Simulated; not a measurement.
## Single-point calculation of Ga₄₂Al₆O₇₂ (part 1 of 2)

Ga₄₂Al₆O₇₂ (120 atoms in the cell), computed with DFT, r2SCAN, PAW, plane waves.

The structure was built on a prototype by a generator; it need not be a known phase.

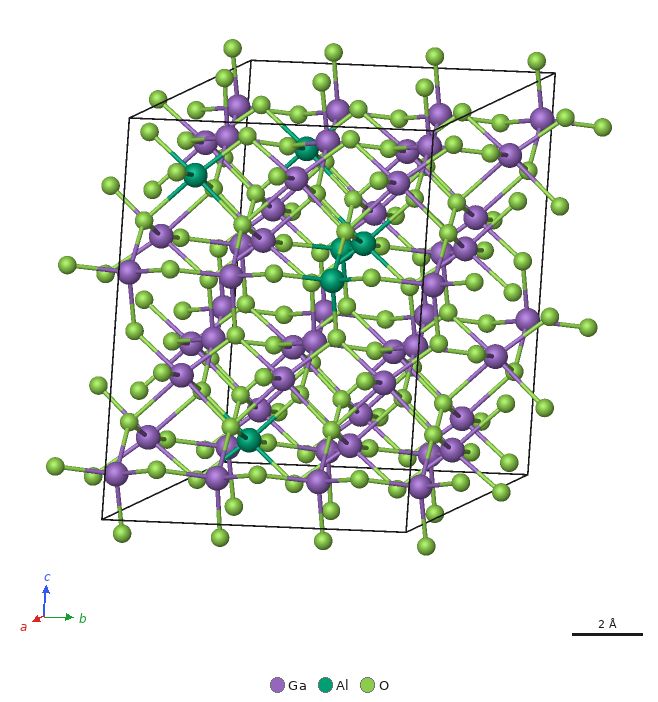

The structure (ball-and-stick view of the cell of the calculation, seen slightly off an axis; bonded neighbours outside the cell are drawn too). An atom can appear more than once, as a periodic image.

### The input
```yaml
crystal:
  lattice:
    - [12.218986, 0.000000, -0.002767]
    - [0.000000, 9.090669, 0.000000]
    - [-2.751061, 0.000000, 11.244278]
  atoms:
    - { symbol: Ga, position: [0.410298, 0.169127, 0.101075] }
    - { symbol: Ga, position: [0.410307, 0.168264, 0.603502] }
    - { symbol: Ga, position: [0.410082, 0.497339, 0.101192] }
    - { symbol: Ga, position: [0.409165, 0.833091, 0.102704] }
    - { symbol: Ga, position: [0.412245, 0.829685, 0.604049] }
    - { symbol: Ga, position: [0.159251, 0.166693, 0.157283] }
    - { symbol: Ga, position: [0.159430, 0.166736, 0.657683] }
    - { symbol: Ga, position: [0.158609, 0.499069, 0.157080] }
    - { symbol: Ga, position: [0.158417, 0.499648, 0.657538] }
    - { symbol: Ga, position: [0.158914, 0.833336, 0.157014] }
    - { symbol: Ga, position: [0.157735, 0.832479, 0.657395] }
    - { symbol: Ga, position: [0.090361, 0.999741, 0.397338] }
    - { symbol: Ga, position: [0.087930, 0.001403, 0.896875] }
    - { symbol: Ga, position: [0.089470, 0.332914, 0.396988] }
    - { symbol: Ga, position: [0.090002, 0.331547, 0.896531] }
    - { symbol: Ga, position: [0.089852, 0.666164, 0.397902] }
    - { symbol: Ga, position: [0.090395, 0.665990, 0.897417] }
    - { symbol: Ga, position: [0.907908, 0.000852, 0.099914] }
    - { symbol: Ga, position: [0.909649, 0.998654, 0.602749] }
    - { symbol: Ga, position: [0.906245, 0.332135, 0.100195] }
    - { symbol: Ga, position: [0.909744, 0.334313, 0.603154] }
    - { symbol: Ga, position: [0.908902, 0.666144, 0.102138] }
    - { symbol: Ga, position: [0.658570, 0.001451, 0.155849] }
    - { symbol: Ga, position: [0.658783, 0.999113, 0.656751] }
    - { symbol: Ga, position: [0.657811, 0.334258, 0.656690] }
    - { symbol: Ga, position: [0.658408, 0.664586, 0.156209] }
    - { symbol: Ga, position: [0.341968, 0.999576, 0.343189] }
    - { symbol: Ga, position: [0.341755, 0.001274, 0.844069] }
    - { symbol: Ga, position: [0.341729, 0.334494, 0.345041] }
    - { symbol: Ga, position: [0.341553, 0.664849, 0.344547] }
    - { symbol: Ga, position: [0.341933, 0.664692, 0.843075] }
    - { symbol: Ga, position: [0.590965, 0.166855, 0.396578] }
    - { symbol: Ga, position: [0.591183, 0.168765, 0.898479] }
    - { symbol: Ga, position: [0.591673, 0.499821, 0.399140] }
    - { symbol: Ga, position: [0.590323, 0.497743, 0.898205] }
    - { symbol: Ga, position: [0.591420, 0.831916, 0.399188] }
    - { symbol: Ga, position: [0.591349, 0.832765, 0.897111] }
    - { symbol: Ga, position: [0.840034, 0.166776, 0.341671] }
    - { symbol: Ga, position: [0.840027, 0.500141, 0.343526] }
    - { symbol: Ga, position: [0.840545, 0.498546, 0.841592] }
    - { symbol: Ga, position: [0.840145, 0.831928, 0.343877] }
    - { symbol: Ga, position: [0.840224, 0.833297, 0.841341] }
    - { symbol: Al, position: [0.411375, 0.500440, 0.604550] }
    - { symbol: Al, position: [0.907349, 0.666000, 0.602772] }
    - { symbol: Al, position: [0.659103, 0.333206, 0.159404] }
    - { symbol: Al, position: [0.658758, 0.665225, 0.659342] }
    - { symbol: Al, position: [0.341737, 0.333899, 0.839283] }
    - { symbol: Al, position: [0.839705, 0.166912, 0.839877] }
    - { symbol: O, position: [0.334063, 0.166111, 0.446246] }
    - { symbol: O, position: [0.337160, 0.173798, 0.942744] }
    - { symbol: O, position: [0.339285, 0.500361, 0.451817] }
    - { symbol: O, position: [0.337234, 0.492963, 0.942454] }
    - { symbol: O, position: [0.335930, 0.832459, 0.446730] }
    - { symbol: O, position: [0.333707, 0.833073, 0.945302] }
    - { symbol: O, position: [0.327710, 0.166898, 0.218485] }
    - { symbol: O, position: [0.327786, 0.171687, 0.720508] }
    - { symbol: O, position: [0.327412, 0.498970, 0.218886] }
    - { symbol: O, position: [0.330216, 0.494233, 0.716729] }
    - { symbol: O, position: [0.326722, 0.833076, 0.219205] }
    - { symbol: O, position: [0.327538, 0.832553, 0.719231] }
    - { symbol: O, position: [0.002507, 0.166059, 0.371795] }
    - { symbol: O, position: [0.998549, 0.167087, 0.869903] }
    - { symbol: O, position: [0.002358, 0.499565, 0.370897] }
    - { symbol: O, position: [0.003043, 0.499184, 0.870742] }
    - { symbol: O, position: [0.002745, 0.833168, 0.371519] }
    - { symbol: O, position: [0.002682, 0.832619, 0.870729] }
    - { symbol: O, position: [0.165317, 0.000436, 0.053539] }
    - { symbol: O, position: [0.164851, 0.999155, 0.555079] }
    - { symbol: O, position: [0.165560, 0.332630, 0.053885] }
    - { symbol: O, position: [0.163663, 0.333569, 0.554538] }
    - { symbol: O, position: [0.166196, 0.666018, 0.054450] }
    - { symbol: O, position: [0.166260, 0.666105, 0.554891] }
    - { symbol: O, position: [0.832287, 0.999940, 0.445573] }
    - { symbol: O, position: [0.834640, 0.005422, 0.941579] }
    - { symbol: O, position: [0.833724, 0.332898, 0.445789] }
    - { symbol: O, position: [0.834538, 0.327370, 0.941607] }
    - { symbol: O, position: [0.836951, 0.665978, 0.449765] }
    - { symbol: O, position: [0.833968, 0.666057, 0.944216] }
    - { symbol: O, position: [0.173324, 0.999677, 0.281284] }
    - { symbol: O, position: [0.172651, 0.000256, 0.781481] }
    - { symbol: O, position: [0.173730, 0.333819, 0.282121] }
    - { symbol: O, position: [0.176752, 0.334067, 0.783102] }
    - { symbol: O, position: [0.173163, 0.665510, 0.281792] }
    - { symbol: O, position: [0.173986, 0.664951, 0.781364] }
    - { symbol: O, position: [0.826008, 0.000341, 0.217863] }
    - { symbol: O, position: [0.826896, 0.004568, 0.719910] }
    - { symbol: O, position: [0.822432, 0.333131, 0.215981] }
    - { symbol: O, position: [0.826897, 0.328032, 0.719942] }
    - { symbol: O, position: [0.826249, 0.665611, 0.219095] }
    - { symbol: O, position: [0.824079, 0.666173, 0.712535] }
    - { symbol: O, position: [0.496274, 0.000327, 0.127040] }
    - { symbol: O, position: [0.496677, 0.999995, 0.629523] }
    - { symbol: O, position: [0.501368, 0.333422, 0.130345] }
    - { symbol: O, position: [0.494751, 0.338643, 0.626889] }
    - { symbol: O, position: [0.496142, 0.665798, 0.126249] }
    - { symbol: O, position: [0.498474, 0.659729, 0.629551] }
    - { symbol: O, position: [0.504673, 0.999305, 0.372517] }
    - { symbol: O, position: [0.504867, 0.000333, 0.872689] }
    - { symbol: O, position: [0.503835, 0.333473, 0.373702] }
    - { symbol: O, position: [0.499993, 0.332970, 0.868734] }
    - { symbol: O, position: [0.503676, 0.665816, 0.370061] }
    - { symbol: O, position: [0.504141, 0.665943, 0.873418] }
    - { symbol: O, position: [0.663735, 0.173351, 0.056653] }
    - { symbol: O, position: [0.664669, 0.166746, 0.554606] }
    - { symbol: O, position: [0.664271, 0.492905, 0.056324] }
    - { symbol: O, position: [0.665097, 0.505262, 0.557275] }
    - { symbol: O, position: [0.667426, 0.833036, 0.054357] }
    - { symbol: O, position: [0.662593, 0.826639, 0.557714] }
    - { symbol: O, position: [0.671984, 0.171868, 0.278894] }
    - { symbol: O, position: [0.676042, 0.167273, 0.783282] }
    - { symbol: O, position: [0.672285, 0.494833, 0.280129] }
    - { symbol: O, position: [0.672496, 0.504617, 0.779919] }
    - { symbol: O, position: [0.672955, 0.832384, 0.281473] }
    - { symbol: O, position: [0.672317, 0.826988, 0.778742] }
    - { symbol: O, position: [0.996204, 0.167023, 0.128687] }
    - { symbol: O, position: [0.996696, 0.166437, 0.628035] }
    - { symbol: O, position: [0.995221, 0.498445, 0.126472] }
    - { symbol: O, position: [0.992931, 0.505857, 0.627532] }
    - { symbol: O, position: [0.995604, 0.833698, 0.126466] }
    - { symbol: O, position: [0.992498, 0.826710, 0.627140] }
  symmetry: { detect: false }
kpoints:
  mp_grid: { grid: [1, 1, 1], shift: [0.25, 0.25, 0.25] }
hamiltonian:
  xc: r2scan
scf:
  occupations: { method: fermi_dirac, width: 0.01 }
output:
  forces: true
  eigenvalues: true
  populations: true
  eigenstates: { kpoints: [[0.25, 0.25, 0.25]], e_range: [-6.0, 6.0], localisation: true }
  write_density: true
  write_potential: true
  elf: true
  volumetric_format: npy
```

Run on 1 × NVIDIA H100 80GB HBM3, 4 threads of AMD EPYC, 65 GiB of memory available, shared host.

Command:
```bash
dft run in.yaml --threads 4 --pin off --max-ram 61750MiB --runs-dir r --events-out ev --progress --plain --backend cuda --devices 0, --max-vram 37GiB
```

### Output
```
Pseudopotentials: kind: paw
Functional definition: r2SCAN
  parameter k0 = 0.174
  parameter k1 = 0.065
  parameter a1 = 4.9479
  exchange = r2scan_x(k0 = k0, k1 = k1, a1 = a1)
  correlation = r2scan_c
Crystal: 120 atoms, lattice volume = 1248.931 Å³
Basis set: ecut = 500 eV, 31713 PW (Γ), exchange–correlation on 360×288×360 points (64 copies of the dense FFT grid, shifted against one another)
Bands: 618, of which v1, the nominal top of the filled ones, is band 498 counted from 1 (497 counted from 0)
Symmetry: 1 space group operations
k-points: 1
Non-local potential: Ga, projectors of the file, l = 0: 2, l = 1: 2, l = 2: 3, l = 3: 1
Non-local potential: Al, projectors of the file, l = 0: 2, l = 1: 2, l = 2: 1
Non-local potential: O, projectors of the file, l = 0: 2, l = 1: 2, l = 2: 1
PAW form: soft (Blöchl's): semilocal exchange-correlation on the pseudo side does not see the compensation charge
PAW frozen core: Ga, regenerated for the run's functional (the file was generated under x = pbe(κ = 0.804, μ = 0.2195149727645171), c = pbe(β = 0.06672455060314922))
PAW frozen core: Al, regenerated for the run's functional (the file was generated under x = pbe(κ = 0.804, μ = 0.2195149727645171), c = pbe(β = 0.06672455060314922))
PAW frozen core: O, regenerated for the run's functional (the file was generated under x = pbe(κ = 0.804, μ = 0.2195149727645171), c = pbe(β = 0.06672455060314922))
PAW one-centre angular grid: Ga, 590 points (default); XC on 160 Gauss nodes
PAW one-centre angular grid: Al, 302 points (default); XC on 160 Gauss nodes
PAW one-centre angular grid: O, 302 points (default); XC on 160 Gauss nodes
Initial density: superposition of atomic densities (neutral atoms: chi_scale 0, normalization atom), corrected by the library's trained network
Initial wavefunctions: pseudopotential atomic-orbital guess
Functional: x = r2scan, c = r2scan; τ floored in thin density (d = 2e-4 eV/Å³)
SCF iter   1: F=—  HF=-203450.403280 eV  |F-HF|=—  |Δ(HF+E_count)|=         —  Δρ=1.30e-2  dr2=9.90e-1  dr2_τ=4.99e0  ethr=1.77e-3  ⟨swp⟩=6.0  Hψ=2353  notcnv=0  defer=13
preconditioner: auto → Resta (q_TF=auto, 2.627 Å⁻¹)  ε∞=4.1  [insulator: Δε(μ)=4.088 eV  Ē_g=18.895 eV  σ=0.010 eV  W_gap=1.00  n_scr=376 (ndim 8)  ℏωp=33.2 eV  f_vac=0.008  D(μ)=0.00/eV (n_scr^D=0)  ε∞_Penn≈4.1]
SCF iter   2: F=—  HF=-203452.757544 eV  |F-HF|=—  |Δ(HF+E_count)|=    2.35e0  Δρ=6.48e-3  dr2=2.97e-1  dr2_τ=1.22e-2  ethr=9.94e-5  ⟨swp⟩=3.0  Hψ=1217  notcnv=0  defer=116
SCF iter   3: F=—  HF=-203452.751956 eV  |F-HF|=—  |Δ(HF+E_count)|=   5.59e-3  Δρ=3.32e-3  dr2=4.81e-2  dr2_τ=5.69e-3  ethr=2.98e-5  ⟨swp⟩=3.0  Hψ=1003  notcnv=0  defer=116
SCF iter   4: F=—  HF=-203452.747440 eV  |F-HF|=—  |Δ(HF+E_count)|=   4.52e-3  Δρ=4.92e-4  dr2=2.26e-3  dr2_τ=6.82e-4  ethr=4.83e-6  ⟨swp⟩=2.0  Hψ=932  notcnv=0  defer=116
SCF iter   5: F=—  HF=-203452.743639 eV  |F-HF|=—  |Δ(HF+E_count)|=   3.80e-3  Δρ=1.54e-4  dr2=1.70e-4  dr2_τ=2.23e-5  ethr=2.27e-7  ⟨swp⟩=2.0  Hψ=997  notcnv=0  defer=116
SCF iter   6: F=—  HF=-203452.743808 eV  |F-HF|=—  |Δ(HF+E_count)|=   1.68e-4  Δρ=5.45e-5  dr2=2.87e-5  dr2_τ=4.11e-6  ethr=1.71e-8  ⟨swp⟩=2.0  Hψ=1000  notcnv=0  defer=116
SCF iter   7: F=—  HF=-203452.747239 eV  |F-HF|=—  |Δ(HF+E_count)|=   3.43e-3  Δρ=1.33e-5  dr2=1.91e-6  dr2_τ=1.66e-7  ethr=2.88e-9  ⟨swp⟩=2.0  Hψ=993  notcnv=0  defer=116
SCF iter   8: F=—  HF=-203452.747240 eV  |F-HF|=—  |Δ(HF+E_count)|=   1.15e-6  Δρ=4.38e-6  dr2=2.40e-7  dr2_τ=1.62e-8  ethr=1.92e-10  ⟨swp⟩=2.0  Hψ=930  notcnv=0  defer=116
SCF iter   9: F=-203452.747240 eV  HF=-203452.747240 eV  |F-HF|=8.27e-8  |Δ(HF+E_count)|=   4.45e-8  Δρ=2.75e-6  dr2=6.82e-8  dr2_τ=8.54e-9  ethr=1.00e-11  ⟨swp⟩=18.0  Hψ=5786  notcnv=0
SCF 1 converged in 9 iterations: F = -203452.747240 eV  dr2 = 6.82e-8
  greatest PAW one-centre occupation: 0.997 electrons in one spin orbital (limit 2), on the Ga atom at site 6 (counted from 0), in its partial waves of l = 2
```

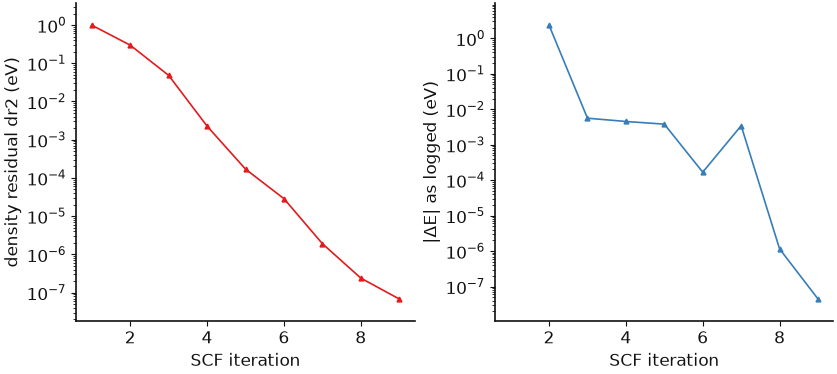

Convergence of the self-consistent field: density residual dr2 and size of the energy change against the SCF iteration. The residual falls at every step.

```
NSCF: frozen V_eff on 1 k-points
SCF converged after 9 iterations
Free energy (F): -203452.747240 eV
Harris-Foulkes:  -203452.747240 eV  (|F-HF|=8.27e-8)
Internal energy: -203452.747240 eV  (E = F + TS)
E sigma→0 (E₀):  -203452.747240 eV
Fermi energy:    9.511092 eV
--- Per-component energies (eV) ---
  E_band       = -1801.706636
  E_kinetic    = 17772.303864
  E_local      = -102757.287661  (includes V_loc(G=0)·N_el)
  E_nonlocal   = 21784.480807
  E_hartree    = 46139.054718
  E_xc         = -8075.530500
  E_vxc        = -10221.847871  (∫ρ·V_xc dr)
  E_paw        = -98959.433362  (= ΣΔE_a)
  E_vpaw       = -21271.939605  (= ΣTr[D̂ρ^β])
  E_aug_tail   = 0.072684  (compensation charges beyond the density's cutoff)
  E_vtau       = 614.403724  (kinetic-family band-sum trace: ∫τ·v_τ [+ j·A + Jᵃ·Aᵃ] dr)
  E_ewald      = -79326.318463
  E_core_change = -30.089328  (= ΣΔE_core)
  E_smearing   = -0.000000  (= −TS)
  E_closure    = -0.000000  (closes the sum)
  Σ components = -203452.747240   (vs F -203452.747240, Δ=0.00e0)
```

Run time: the r2SCAN single point behind this (120 atoms in its input) needed 13 s on one NVIDIA H100 GPU, with 4 threads of AMD EPYC 7R13. The machine was shared, so the time is rough. The program was a development build.
